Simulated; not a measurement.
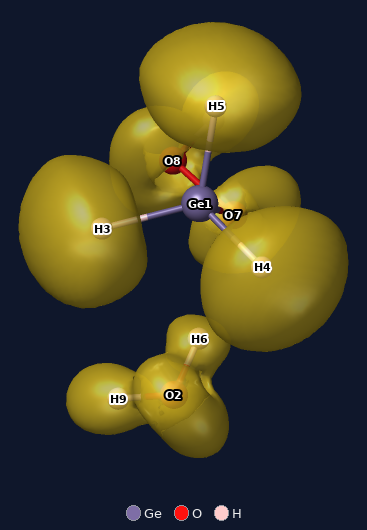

Figure 1: GeH4O2···H2O. Isosurface of the electron localisation function at 0.8 (yellow), seen at an oblique angle. Only the valence region is drawn (cores and ρ < 0.01 e/Å³ removed).

The product side of a reaction path; geometry: PBE0-D4/def2-TZVP.

Level of theory: RKS PBE0-D4/def2-TZVPP.

```xyz
10

Ge   -1.0635   -0.4814   -0.6883
O     2.1229   -0.9535    0.4738
H    -0.1269   -0.1747   -1.8582
H    -1.0781   -1.9541   -0.2744
H    -2.4707    0.0897   -0.9197
H     1.4146   -0.3964    0.8256
O    -0.4072    0.3432    0.8004
O    -0.2877    1.7300    0.4399
H     2.7599   -0.3402    0.1025
H    -0.8634    2.1377    1.0986
```

Question: Where are the electrons localised?

Answer: At this value the surface marks out three regions around hydrogen nuclei, one region wrapped around O (its valence shell) and two joined regions spread over several atoms (H, O), in which their bonds and any lone pairs are merged.

Values along some short contacts:
O7···H6 (1.97 Å): the ELF dips to about 0.10 between them; by its geometry a hydrogen bond between the two molecules, with no shared pair. O–O (1.44 Å): the ELF peaks at about 0.75 between the atoms.

Run time: the PBE0-D4/def2-TZVPP run behind this (10 atoms in its input) took 2.3 s of wall time on 4 threads of Arm Neoverse V2. Command: `dft run in.yaml --threads 4 --pin off --events-out ev --progress --plain --max-ram 9574MiB`. The host was shared, so the time is rough. The program was a development build.
